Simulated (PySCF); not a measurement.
**Geometry relaxation of C3H6ClGa**

System: C3H6ClGa, SMILES [Cl][GaH][CH]1CC1.
Method: PBE0-D3(BJ)/def2-SVP geometry optimisation, gas phase (PySCF 2.14.0).

It belongs to a series of runs on one base structure; here: terminal Cl group replaced by H.

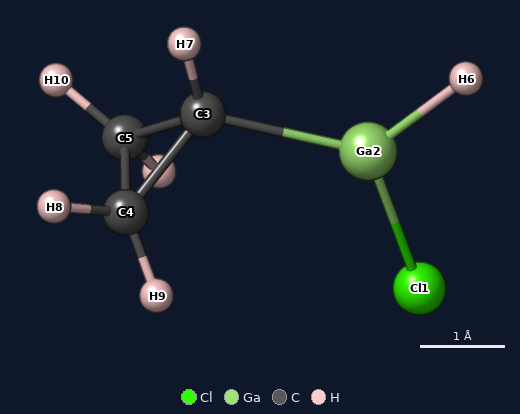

**Figure 1.** The input geometry (ball-and-stick view, seen at a tilt; atoms are numbered from 1 in the order of the input). Sticks mark near contacts. Bond lengths as drawn: Cl–Ga 2.11 Å, C–C 1.49 to 1.51 Å, C–Ga 2.04 Å, C–H 1.06 to 1.10 Å and Ga–H 1.59 Å.

### Input
```
{"job": {"xc": "PBE0", "basis": "def2-SVP", "d3": "d3bj", "grid": 1, "shake": 0.01, "kind": "geom"}, "charge": 0, "multiplicity": 1}
Cl     3.012270    -0.661670    -0.179890
Ga     1.667230     0.729230     0.669960
C     -0.352810     0.517450     0.481940
C     -0.850680    -0.883790     0.449610
C     -0.857780    -0.084200    -0.805250
H      2.326430     1.946440     1.459360
H     -0.962000     1.262960     0.958270
H     -1.821880    -1.071010     0.920060
H     -0.187090    -1.708640     0.547060
H     -1.790080     0.293370    -1.183730
H     -0.145500    -0.365960    -1.548120
```

The first line tells a small driver script what to run in PySCF; the rest is the geometry in Å.

Run as:
```bash
OMP_NUM_THREADS=1 python <driver script> task.json out
```

### Log
```
step   0  E = -2501.98326627  max force = 0.048334
step   1  E = -2501.99071956  max force = 0.010758
step   2  E = -2501.99154443  max force = 0.004682
step   3  E = -2501.99208456  max force = 0.002656
step   4  E = -2501.99214844  max force = 0.001120
step   5  E = -2501.99216652  max force = 0.001066
step   6  E = -2501.99210903  max force = 0.002880
step   7  E = -2501.99209713  max force = 0.002658
step   8  E = -2501.99213333  max force = 0.001026
step   9  E = -2501.99212995  max force = 0.000684
step  10  E = -2501.99213662  max force = 0.000510
step  11  E = -2501.99213951  max force = 0.000158
step  12  E = -2501.99214190  max force = 0.000213
step  13  E = -2501.99214425  max force = 0.000247
step  14  E = -2501.99214752  max force = 0.000176
step  15  E = -2501.99214917  max force = 0.000102
step  16  E = -2501.99215030  max force = 0.000123
optimisation converged
```

### Trajectory as extended XYZ (Å, eV, eV/Å), 17 frames, from step=0 to step=16
```
11
Properties=species:S:1:pos:R:3:forces:R:3 step=0 energy=-68082.43247
Cl    3.0123   -0.6617   -0.1799    0.3050  -0.5764  -0.3138
Ga    1.6672    0.7292    0.6700   -1.6516   1.2024   0.6414
C    -0.3528    0.5174    0.4819    2.4854  -0.1781  -0.3094
C    -0.8507   -0.8838    0.4496   -1.6057   0.2959   0.0534
C    -0.8578   -0.0842   -0.8053    0.0108  -0.0679   0.8041
H     2.3264    1.9464    1.4594   -0.0197  -0.3174  -0.1936
H    -0.9620    1.2630    0.9583   -0.3806   0.5086   0.3362
H    -1.8219   -1.0710    0.9201   -0.0003  -0.0100   0.0185
H    -0.1871   -1.7086    0.5471    0.8600  -0.8433   0.0284
H    -1.7901    0.2934   -1.1837   -0.6352   0.1285  -0.2557
H    -0.1455   -0.3660   -1.5481    0.6317  -0.1423  -0.8096
11
Properties=species:S:1:pos:R:3:forces:R:3 step=1 energy=-68082.63529
Cl    2.8535   -0.5754    0.1098    0.0614   0.1146   0.1094
Ga    1.4954    0.9325    0.9067    0.0578  -0.5532  -0.4501
C    -0.3127    0.4916    0.4210   -0.3339   0.3244   0.2857
C    -0.8102   -0.9386    0.3593    0.0552  -0.2571   0.0838
C    -0.7333   -0.1425   -0.8886    0.0571   0.0797  -0.1481
H     2.1136    2.0893    1.7037    0.1614   0.2341   0.1849
H    -1.0253    1.2158    0.8440   -0.0813  -0.1703  -0.1431
H    -1.8013   -1.1399    0.7727   -0.0362   0.0072   0.0574
H    -0.0988   -1.7644    0.5015   -0.0178   0.1990  -0.0409
H    -1.6741    0.2132   -1.3222    0.0710  -0.0006  -0.0204
H     0.0341   -0.3995   -1.6274    0.0052   0.0222   0.0814
11
Properties=species:S:1:pos:R:3:forces:R:3 step=2 energy=-68082.65773
Cl    2.9807   -0.5393    0.1543   -0.2408   0.0523   0.0160
Ga    1.4911    0.8812    0.8630    0.0764   0.0371   0.0353
C    -0.3573    0.4971    0.4308    0.1980   0.1204   0.1779
C    -0.8299   -0.9385    0.3630   -0.0378  -0.0871  -0.0947
C    -0.7368   -0.1348   -0.8877   -0.0845  -0.0595  -0.0165
H     2.1016    2.0636    1.6784    0.0143   0.0133  -0.0008
H    -1.0800    1.2128    0.8438    0.0348  -0.0533  -0.0633
H    -1.8205   -1.1575    0.7728    0.0118   0.0036  -0.0335
H    -0.0989   -1.7396    0.5116    0.0091   0.0204   0.0005
H    -1.6653    0.2148   -1.3484    0.0154  -0.0312  -0.0253
H     0.0562   -0.3776   -1.6014    0.0033  -0.0162   0.0042
11
Properties=species:S:1:pos:R:3:forces:R:3 step=3 energy=-68082.67243
Cl    2.8471   -0.5871    0.1229   -0.0040   0.0332   0.0202
Ga    1.4697    0.9100    0.8793    0.0211   0.0743   0.0788
C    -0.3707    0.5092    0.4410    0.1097   0.1145   0.1366
C    -0.8096   -0.9384    0.3637   -0.0362  -0.0128  -0.0968
C    -0.7115   -0.1330   -0.8854   -0.0719  -0.0641   0.0212
H     2.1271    2.0792    1.6888   -0.0272  -0.0825  -0.0737
H    -1.1136    1.2097    0.8382   -0.0294  -0.0260  -0.0425
H    -1.8016   -1.1820    0.7556    0.0022   0.0108  -0.0294
H    -0.0601   -1.7183    0.5248    0.0263  -0.0111   0.0014
H    -1.6372    0.1929   -1.3676   -0.0082  -0.0140  -0.0163
H     0.1015   -0.3600   -1.5810    0.0176  -0.0223   0.0005
11
Properties=species:S:1:pos:R:3:forces:R:3 step=4 energy=-68082.67417
Cl    2.8442   -0.5673    0.1384    0.0207   0.0050   0.0140
Ga    1.4618    0.9229    0.8941   -0.0468  -0.0057  -0.0054
C    -0.3727    0.5083    0.4437    0.0412   0.0346   0.0576
C    -0.8074   -0.9427    0.3585   -0.0010  -0.0126  -0.0290
C    -0.7038   -0.1382   -0.8868   -0.0146  -0.0188  -0.0099
H     2.1159    2.0909    1.6918    0.0074   0.0036  -0.0062
H    -1.1255    1.2033    0.8301   -0.0346  -0.0106  -0.0205
H    -1.8026   -1.1900    0.7385   -0.0009   0.0041   0.0009
H    -0.0556   -1.7201    0.5249    0.0085   0.0001   0.0040
H    -1.6283    0.1806   -1.3767    0.0076   0.0037  -0.0080
H     0.1149   -0.3654   -1.5761    0.0125  -0.0034   0.0024
11
Properties=species:S:1:pos:R:3:forces:R:3 step=5 energy=-68082.67466
Cl    2.8376   -0.5378    0.1734    0.0284  -0.0201   0.0019
Ga    1.4379    0.9422    0.9127   -0.0536  -0.0114  -0.0189
C    -0.3858    0.5064    0.4473   -0.0259  -0.0548  -0.0322
C    -0.8002   -0.9520    0.3500    0.0204   0.0094   0.0214
C    -0.6847   -0.1468   -0.8911    0.0222   0.0136  -0.0250
H     2.0869    2.1168    1.6975    0.0145   0.0479   0.0280
H    -1.1595    1.1888    0.8133   -0.0160   0.0044   0.0054
H    -1.7992   -1.2118    0.7108    0.0002  -0.0051   0.0129
H    -0.0397   -1.7182    0.5300   -0.0080   0.0011   0.0060
H    -1.6031    0.1598   -1.4001    0.0137   0.0080  -0.0007
H     0.1508   -0.3650   -1.5634    0.0041   0.0070   0.0014
11
Properties=species:S:1:pos:R:3:forces:R:3 step=6 energy=-68082.67310
Cl    2.8235   -0.4723    0.2560    0.0248  -0.0386  -0.0158
Ga    1.3823    0.9883    0.9514   -0.0359  -0.0095  -0.0164
C    -0.4152    0.4975    0.4484   -0.0913  -0.1481  -0.1413
C    -0.7813   -0.9747    0.3312    0.0415   0.0471   0.0829
C    -0.6417   -0.1675   -0.9034    0.0608   0.0569  -0.0249
H     2.0105    2.1850    1.7166   -0.0037   0.0679   0.0455
H    -1.2306    1.1511    0.7734    0.0167   0.0278   0.0416
H    -1.7852   -1.2625    0.6547    0.0013  -0.0176   0.0169
H    -0.0038   -1.7158    0.5423   -0.0209  -0.0018   0.0040
H    -1.5456    0.1145   -1.4511    0.0123   0.0045   0.0065
H     0.2280   -0.3613   -1.5392   -0.0057   0.0113   0.0010
11
Properties=species:S:1:pos:R:3:forces:R:3 step=7 energy=-68082.67277
Cl    2.8136   -0.4325    0.2989    0.0119  -0.0263  -0.0144
Ga    1.3466    1.0158    0.9715    0.0038  -0.0014  -0.0070
C    -0.4330    0.4903    0.4445   -0.0877  -0.1248  -0.1367
C    -0.7668   -0.9881    0.3222    0.0281   0.0463   0.0732
C    -0.6153   -0.1803   -0.9114    0.0473   0.0501  -0.0061
H     1.9533    2.2283    1.7321   -0.0157   0.0477   0.0362
H    -1.2685    1.1281    0.7501    0.0276   0.0270   0.0408
H    -1.7713   -1.2940    0.6269    0.0019  -0.0182   0.0052
H     0.0201   -1.7133    0.5524   -0.0159  -0.0032   0.0004
H    -1.5106    0.0860   -1.4804    0.0042  -0.0050   0.0066
H     0.2727   -0.3579   -1.5262   -0.0055   0.0078   0.0017
11
Properties=species:S:1:pos:R:3:forces:R:3 step=8 energy=-68082.67376
Cl    2.8117   -0.3999    0.3243   -0.0144   0.0097   0.0002
Ga    1.3218    1.0364    0.9830    0.0385   0.0030   0.0013
C    -0.4443    0.4834    0.4358   -0.0347  -0.0209  -0.0528
C    -0.7538   -0.9975    0.3180    0.0018   0.0107   0.0236
C    -0.5979   -0.1913   -0.9188    0.0101   0.0132   0.0148
H     1.8987    2.2634    1.7510   -0.0223  -0.0018   0.0072
H    -1.2889    1.1130    0.7348    0.0224   0.0111   0.0163
H    -1.7570   -1.3180    0.6126    0.0024  -0.0091  -0.0102
H     0.0392   -1.7114    0.5608    0.0005  -0.0032  -0.0022
H    -1.4892    0.0611   -1.4998   -0.0052  -0.0132   0.0011
H     0.3006   -0.3569   -1.5212    0.0010   0.0005   0.0007
11
Properties=species:S:1:pos:R:3:forces:R:3 step=9 energy=-68082.67367
Cl    2.8093   -0.3621    0.3512   -0.0159   0.0191   0.0031
Ga    1.2965    1.0584    0.9950    0.0352  -0.0050  -0.0032
C    -0.4551    0.4782    0.4266   -0.0027   0.0348  -0.0024
C    -0.7393   -1.0065    0.3136   -0.0102  -0.0182  -0.0015
C    -0.5811   -0.2031   -0.9258   -0.0025  -0.0069   0.0162
H     1.8415    2.2955    1.7715   -0.0147  -0.0149   0.0002
H    -1.3091    1.0987    0.7177    0.0075   0.0015   0.0001
H    -1.7408   -1.3432    0.5961    0.0009  -0.0004  -0.0089
H     0.0612   -1.7075    0.5689    0.0069  -0.0001  -0.0016
H    -1.4696    0.0308   -1.5186   -0.0064  -0.0106  -0.0001
H     0.3275   -0.3569   -1.5159    0.0019   0.0007  -0.0018
11
Properties=species:S:1:pos:R:3:forces:R:3 step=10 energy=-68082.67385
Cl    2.8116   -0.3567    0.3508   -0.0107   0.0121   0.0006
Ga    1.2960    1.0596    0.9949    0.0199  -0.0048  -0.0049
C    -0.4551    0.4785    0.4253    0.0028   0.0262  -0.0006
C    -0.7380   -1.0070    0.3139   -0.0061  -0.0148  -0.0003
C    -0.5812   -0.2045   -0.9262   -0.0005  -0.0067   0.0110
H     1.8355    2.2963    1.7748   -0.0085  -0.0086   0.0038
H    -1.3088    1.0990    0.7170    0.0020   0.0004  -0.0016
H    -1.7391   -1.3449    0.5959    0.0004   0.0007  -0.0049
H     0.0634   -1.7069    0.5694    0.0045   0.0007  -0.0008
H    -1.4706    0.0267   -1.5188   -0.0039  -0.0070   0.0003
H     0.3273   -0.3578   -1.5166    0.0002   0.0017  -0.0025
11
Properties=species:S:1:pos:R:3:forces:R:3 step=11 energy=-68082.67393
Cl    2.8114   -0.3585    0.3500    0.0028   0.0036  -0.0054
Ga    1.2983    1.0587    0.9932   -0.0069  -0.0031  -0.0031
C    -0.4541    0.4809    0.4234    0.0057   0.0055  -0.0059
C    -0.7368   -1.0057    0.3145   -0.0012  -0.0054   0.0046
C    -0.5834   -0.2046   -0.9264    0.0061  -0.0041   0.0026
H     1.8343    2.2926    1.7782    0.0012   0.0016   0.0081
H    -1.3065    1.1023    0.7166   -0.0035  -0.0010  -0.0010
H    -1.7372   -1.3443    0.5978   -0.0010   0.0007   0.0017
H     0.0661   -1.7044    0.5692   -0.0006   0.0016   0.0000
H    -1.4749    0.0235   -1.5172    0.0000  -0.0020   0.0018
H     0.3238   -0.3581   -1.5189   -0.0024   0.0026  -0.0034
11
Properties=species:S:1:pos:R:3:forces:R:3 step=12 energy=-68082.67399
Cl    2.8119   -0.3582    0.3460    0.0058   0.0028  -0.0045
Ga    1.2996    1.0579    0.9924   -0.0109   0.0035  -0.0003
C    -0.4532    0.4824    0.4212    0.0043   0.0050  -0.0027
C    -0.7362   -1.0045    0.3155   -0.0018  -0.0047   0.0019
C    -0.5846   -0.2052   -0.9270    0.0049  -0.0056   0.0031
H     1.8334    2.2892    1.7836    0.0030  -0.0023   0.0047
H    -1.3048    1.1045    0.7155   -0.0035  -0.0021  -0.0032
H    -1.7363   -1.3427    0.6005    0.0002   0.0007   0.0021
H     0.0671   -1.7026    0.5704   -0.0007   0.0002  -0.0005
H    -1.4774    0.0209   -1.5165    0.0000   0.0009   0.0011
H     0.3214   -0.3593   -1.5212   -0.0015   0.0015  -0.0017
11
Properties=species:S:1:pos:R:3:forces:R:3 step=13 energy=-68082.67406
Cl    2.8124   -0.3563    0.3388    0.0072   0.0021  -0.0017
Ga    1.3007    1.0573    0.9918   -0.0127   0.0072   0.0012
C    -0.4523    0.4845    0.4185    0.0020   0.0016   0.0002
C    -0.7360   -1.0030    0.3169   -0.0002  -0.0014  -0.0006
C    -0.5853   -0.2065   -0.9275    0.0005  -0.0045   0.0022
H     1.8335    2.2836    1.7918    0.0034  -0.0045   0.0015
H    -1.3036    1.1070    0.7127   -0.0014  -0.0012  -0.0041
H    -1.7360   -1.3399    0.6038    0.0010  -0.0002   0.0014
H     0.0673   -1.7007    0.5728   -0.0003  -0.0010  -0.0008
H    -1.4792    0.0181   -1.5160    0.0001   0.0025  -0.0003
H     0.3195   -0.3615   -1.5232    0.0005  -0.0005   0.0010
11
Properties=species:S:1:pos:R:3:forces:R:3 step=14 energy=-68082.67414
Cl    2.8135   -0.3532    0.3285    0.0051   0.0014   0.0028
Ga    1.3019    1.0563    0.9911   -0.0091   0.0074   0.0018
C    -0.4513    0.4868    0.4157   -0.0003  -0.0037   0.0022
C    -0.7367   -1.0011    0.3188    0.0013   0.0022  -0.0022
C    -0.5861   -0.2081   -0.9277   -0.0044  -0.0016  -0.0016
H     1.8355    2.2756    1.8015    0.0021  -0.0042  -0.0009
H    -1.3024    1.1102    0.7089    0.0009   0.0008  -0.0030
H    -1.7368   -1.3359    0.6077    0.0010  -0.0011   0.0002
H     0.0660   -1.6991    0.5760    0.0002  -0.0013  -0.0008
H    -1.4805    0.0160   -1.5156    0.0007   0.0019  -0.0015
H     0.3178   -0.3651   -1.5244    0.0025  -0.0018   0.0031
11
Properties=species:S:1:pos:R:3:forces:R:3 step=15 energy=-68082.67419
Cl    2.8140   -0.3515    0.3237    0.0023   0.0013   0.0052
Ga    1.3022    1.0560    0.9909   -0.0052   0.0043   0.0010
C    -0.4512    0.4874    0.4152   -0.0003  -0.0046   0.0012
C    -0.7376   -1.0005    0.3195    0.0015   0.0026  -0.0020
C    -0.5861   -0.2086   -0.9276   -0.0038   0.0000  -0.0035
H     1.8374    2.2722    1.8048    0.0005  -0.0023  -0.0009
H    -1.3021    1.1114    0.7074    0.0013   0.0014  -0.0015
H    -1.7379   -1.3343    0.6088    0.0005  -0.0010  -0.0003
H     0.0645   -1.6989    0.5772    0.0003  -0.0009  -0.0005
H    -1.4801    0.0160   -1.5159    0.0008   0.0005  -0.0013
H     0.3179   -0.3669   -1.5236    0.0021  -0.0014   0.0026
11
Properties=species:S:1:pos:R:3:forces:R:3 step=16 energy=-68082.67422
Cl    2.8144   -0.3506    0.3213    0.0004   0.0011   0.0063
Ga    1.3024    1.0558    0.9909   -0.0026   0.0011   0.0001
C    -0.4512    0.4874    0.4154   -0.0001  -0.0030  -0.0006
C    -0.7384   -1.0003    0.3199    0.0012   0.0013  -0.0015
C    -0.5861   -0.2087   -0.9273   -0.0009   0.0004  -0.0035
H     1.8388    2.2706    1.8057   -0.0005  -0.0003  -0.0002
H    -1.3019    1.1120    0.7069    0.0008   0.0009  -0.0003
H    -1.7389   -1.3336    0.6091    0.0001  -0.0003  -0.0004
H     0.0633   -1.6992    0.5776    0.0001  -0.0002  -0.0002
H    -1.4795    0.0167   -1.5164    0.0006  -0.0005  -0.0007
H     0.3183   -0.3678   -1.5226    0.0010  -0.0005   0.0011
```

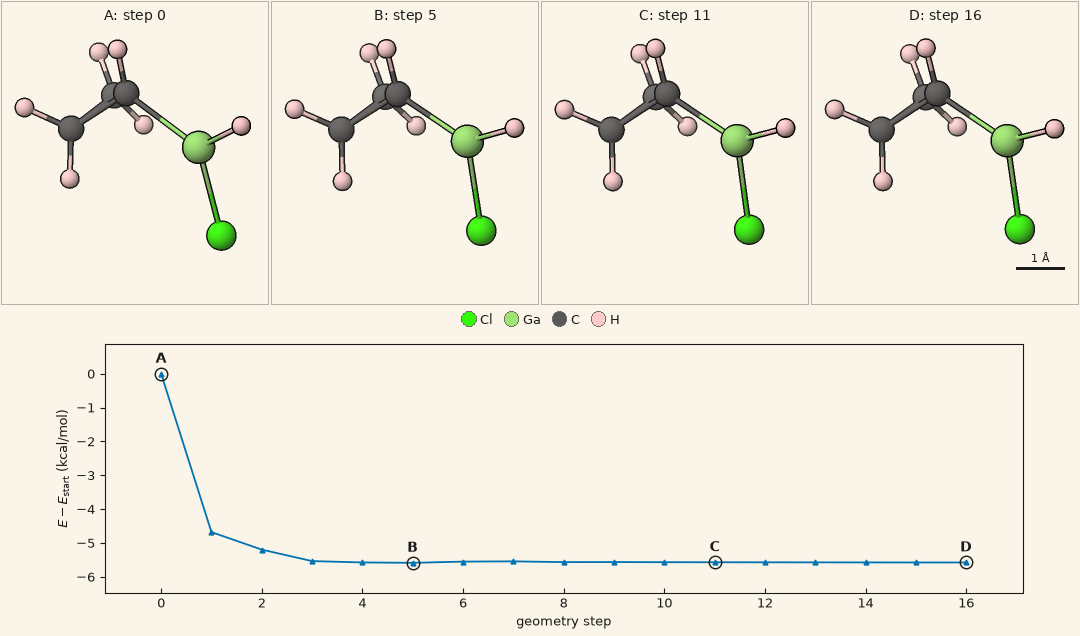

**Figure 2.** Frames of the relaxation (ball-and-stick view, seen at a tilt) above the curves, on which the letters mark them (steps are counted from 0).

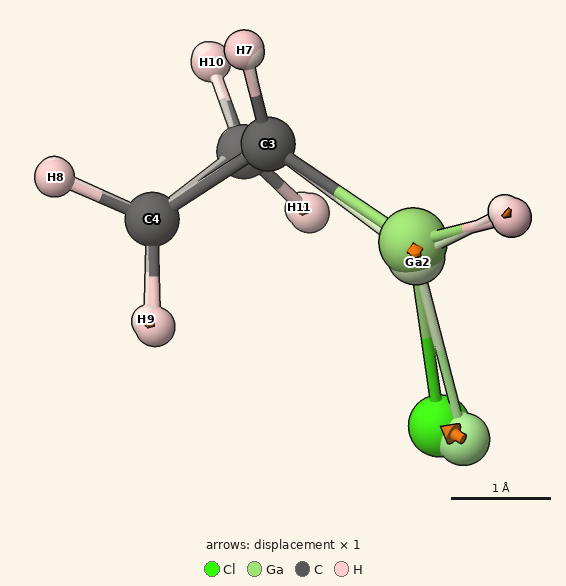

**Figure 3.** Start (faint) and end (solid) with the displacements as orange arrows, at true length (ball-and-stick view, seen at a tilt). The two geometries are laid on each other by the best rigid fit. Over 16 geometry steps the energy falls by 5.57 kcal/mol. Largest force component: 2.5 eV/Å at the start, 0.0063 eV/Å at the end. The atom that moves furthest after the best rigid fit is Cl1 (0.31 Å). By element the largest moves are Cl 0.31 Å, Ga 0.16 Å, H 0.09 Å, C 0.05 Å. Distances before and after: Ga2–C3 2.040 → 1.931 Å, Cl1–Ga2 2.113 → 2.171 Å, Ga2–H6 1.594 → 1.558 Å, C4–H9 1.063 → 1.094 Å. Among the angles that change: C3–Ga2–H6 122.3° → 134.3°, Cl1–Ga2–C3 121.7° → 110.5°, C3–C4–H9 121.3° → 118.2°. (Atoms are counted from 1 in the order of the input.)

### Summary

```json
{"quantity": "outcome", "value": "converged"}
{"quantity": "total energy", "value": "−2501.992150 hartree"}
{"quantity": "dipole moment", "value": "2.48 D"}
{"quantity": "point group", "value": "Cs"}
{"quantity": "hardware", "value": "1 CPU thread, shared host"}
{"quantity": "wall time", "value": "98 s"}
{"quantity": "peak memory", "value": "0.51 GiB"}
```

Hardware used: one thread of Arm Neoverse V1. The machine was shared with other jobs.
